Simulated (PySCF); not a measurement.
NMR shielding calculation of C₄H₅F₄N

C₄H₅F₄N, computed with GIAO PBE0/pcSseg-1 NMR shielding, non-relativistic, gas phase (PySCF 2.14.0).

The geometry comes from this level: GFN2-xTB, NEB image 2 of 0 to 8. It belongs to a series of runs on one base structure; here: NEB image 2 of 0 to 8. Figures and captions count atoms from 1; the log counts them from 0 in places.

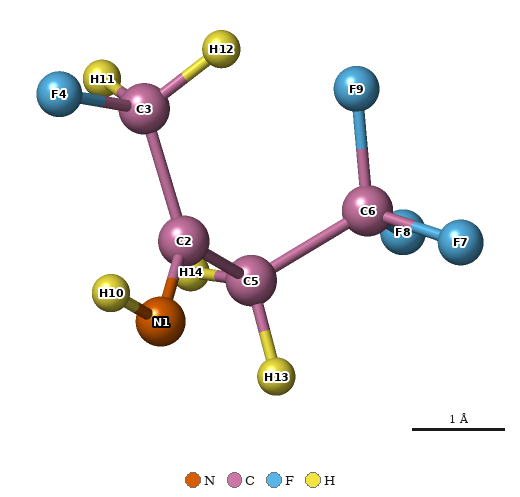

**Figure 1.** The structure as given in the input (ball-and-stick view, seen at a tilt; atoms are numbered from 1 in the order of the input).

Results in brief

- outcome: converged
- total energy: −608.878072 hartree
- HOMO: −8.06 eV
- LUMO: −0.65 eV
- dipole moment: 1.52 D
- isotropic shielding, N: −88.7 ppm
- isotropic shielding, C: 14.9 to 137.3 ppm
- isotropic shielding, F: 243.3 to 431.8 ppm
- isotropic shielding, H: 19.8 to 28.6 ppm
- hardware: 1 CPU thread, shared host
- wall time: 64 s
- peak memory: 0.82 GiB

The input
```
{"job": {"kind": "nmr", "xc": "PBE0", "basis": "pcSseg-1", "pop": false}, "charge": 0, "multiplicity": 1}
N      0.406400     1.977400    -0.461100
C      0.423600     0.752900    -0.201300
C      1.445400     0.048800     0.668700
F      2.499000     0.889200     0.921300
C     -0.617300    -0.117400    -0.868500
C     -1.468800    -0.967700     0.058900
F     -2.397900    -0.255100     0.702300
F     -2.118000    -1.916400    -0.633400
F     -0.770400    -1.620100     1.004500
H      1.152400     2.525800    -0.038900
H      1.848500    -0.843800     0.178700
H      1.016700    -0.224700     1.639100
H     -1.293900     0.542400    -1.417800
H     -0.126200    -0.791800    -1.574800
```

The first line tells a small driver script what to run in PySCF; the rest is the geometry in Å.

Command:
```bash
OMP_NUM_THREADS=1 python <driver script> task.json out
```

What the program printed
```
coarse grid: 12856 points
cycle   1  E = -608.6165585503  dE =  1.388e+00  |g| = 1.029e+00  |ddm| = 3.284e+00
cycle   2  E = -608.3479215861  dE =  2.686e-01  |g| = 1.647e+00  |ddm| = 1.718e+00
cycle   3  E = -608.7945887162  dE = -4.467e-01  |g| = 1.691e-01  |ddm| = 1.180e+00
cycle   4  E = -608.7995061682  dE = -4.917e-03  |g| = 8.509e-02  |ddm| = 1.767e-01
cycle   5  E = -608.8009733536  dE = -1.467e-03  |g| = 1.640e-02  |ddm| = 7.484e-02
cycle   6  E = -608.8010248952  dE = -5.154e-05  |g| = 3.703e-03  |ddm| = 1.552e-02
cycle   7  E = -608.8010277460  dE = -2.851e-06  |g| = 6.619e-04  |ddm| = 3.383e-03
final grid: 129104 points
cycle   8  E = -608.8780585506  dE = -5.523e-05  |g| = 7.970e-03  |ddm| = 2.653e-02
cycle   9  E = -608.8780518464  dE =  6.704e-06  |g| = 1.051e-02  |ddm| = 1.410e-02
cycle  10  E = -608.8780718142  dE = -1.997e-05  |g| = 9.511e-04  |ddm| = 7.275e-03
cycle  11  E = -608.8780719645  dE = -1.503e-07  |g| = 2.178e-04  |ddm| = 8.505e-04
cycle  12  E = -608.8780719719  dE = -7.428e-09  |g| = 5.391e-05  |ddm| = 1.723e-04
cycle  13  E = -608.8780719724  dE = -4.518e-10  |g| = 1.684e-05  |ddm| = 4.610e-05
```

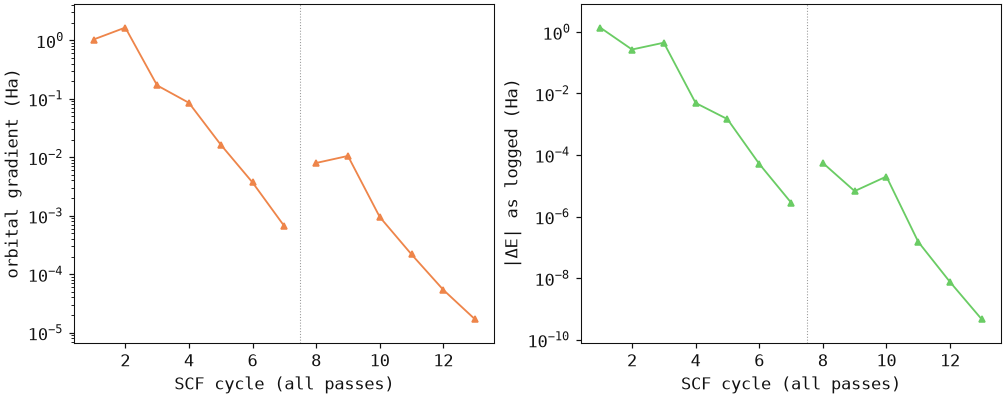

**Figure 2.** Convergence of the self-consistent field: orbital gradient and size of the energy change against the SCF cycle. The dotted line marks the change from a coarse to the final integration grid. The first 7 cycles use a coarse grid, the final grid takes over at cycle 8, and the field converges after 13 cycles in all.

```
converged SCF energy = -608.8780719724

GIAO shielding tensors (ppm)
atom      isotropic    diamagn.    paramagn.     s11        s22        s33       span
  0 N      -88.682     319.252    -407.934   -426.593   -100.833    261.381    687.974
  1 C       14.945     253.312    -238.367   -101.061     26.195    119.701    220.762
  2 C       99.989     246.116    -146.127     73.584     76.822    149.560     75.976
  3 F      431.795     469.182     -37.387    405.762    426.121    463.503     57.740
  4 C      137.269     251.518    -114.249    118.798    135.601    157.409     38.611
  5 C       52.594     241.677    -189.083     50.368     52.950     54.465      4.097
  6 F      246.679     473.225    -226.546    160.909    246.236    332.891    171.983
  7 F      243.327     470.409    -227.082    158.637    234.079    337.265    178.627
  8 F      251.679     476.390    -224.711    169.975    249.371    335.692    165.717
  9 H       19.826      31.709     -11.882     10.828     22.106     26.545     15.716
 10 H       26.593      29.182      -2.588     21.937     27.045     30.798      8.861
 11 H       26.246      29.134      -2.888     21.026     25.826     31.884     10.858
 12 H       28.135      29.636      -1.501     24.729     27.712     31.965      7.236
 13 H       28.564      29.879      -1.316     25.758     28.154     31.779      6.021
```

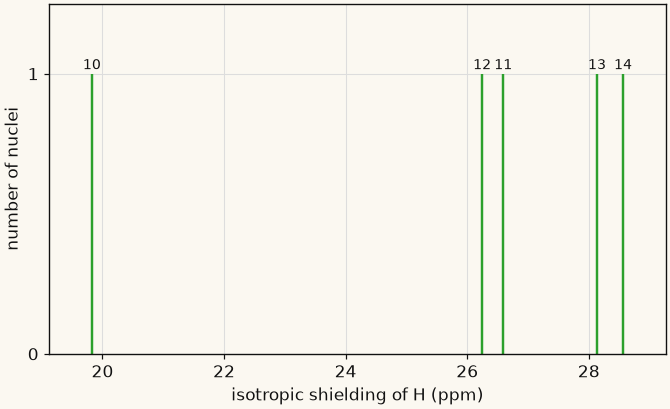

**Figure 3.** Isotropic shieldings of the hydrogen nuclei in this fixed geometry, labelled by atom number; shielding grows to the right, so chemical shift grows to the left. The least shielded is H10 (19.8 ppm), the most shielded H14 (28.6 ppm).

Hardware: one thread of Intel Xeon at 2.5 GHz. The machine was shared with other jobs.
